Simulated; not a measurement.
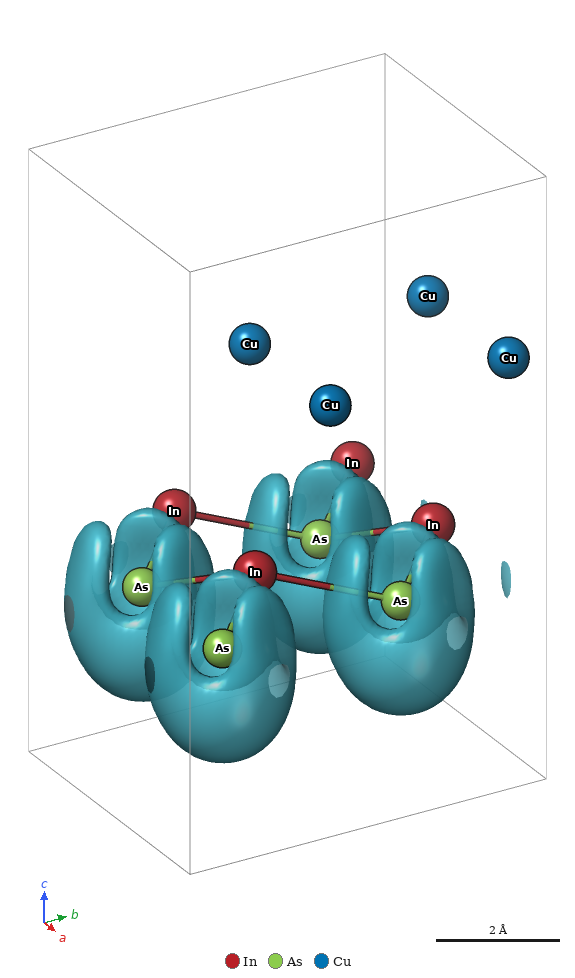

InCuAs (slab). Isosurface of the electron localisation function at 0.65 (cyan), seen slightly off an axis. Only the valence region is drawn (cores and ρ < 0.01 e/Å³ removed). Sticks mark near contacts.

A point of a scan over the structure, not its minimum; not relaxed (largest force 0.5 eV/Å); PAW files of the earlier set (soft_1); the program warned that a starting moment wasn't kept; spin-polarised, but the moments vanished.

All numbers below come from an electronic-structure code, DFT PBE+D3(BJ), scalar-relativistic, plane waves, PAW.

In a PAW calculation such maps are meaningful between the atoms, not at the nuclei.

```
CELL_PARAMETERS angstrom
4.33536 0.00000 0.00000
-2.16768 3.75453 0.00000
0.00000 0.00000 18.06953
ATOMIC_POSITIONS crystal
In 0.33333 0.66667 0.25842
As 0.66667 0.33333 0.22137
Cu 0.77778 0.88889 0.42998
```

**Identify the bonds, lone pairs and shells in this picture.**

At this value the surface marks out one region wrapped around As (its valence shell), counted in one cell of 3 atoms. Counts are for one cell; the picture repeats the cell along the surface. Profiles from the grid: In–As (2.59 Å): the ELF is about 0.55 at the midpoint. In–Cu (3.52 Å): the ELF is about 0.20 at the midpoint; no shared electron pair shows on this line.

A run of the PBE+D3(BJ) single point behind this (3 atoms in its input) took 94 s of wall time on one thread of Arm Neoverse N1, with a peak memory of 0.54 GiB. Launch command: `dft run input.yaml --threads 1 --pin off --max-ram 3072MiB --backend cpu --events-out ev --progress --plain --runs-dir out`. The host was shared, and the program was a development build.
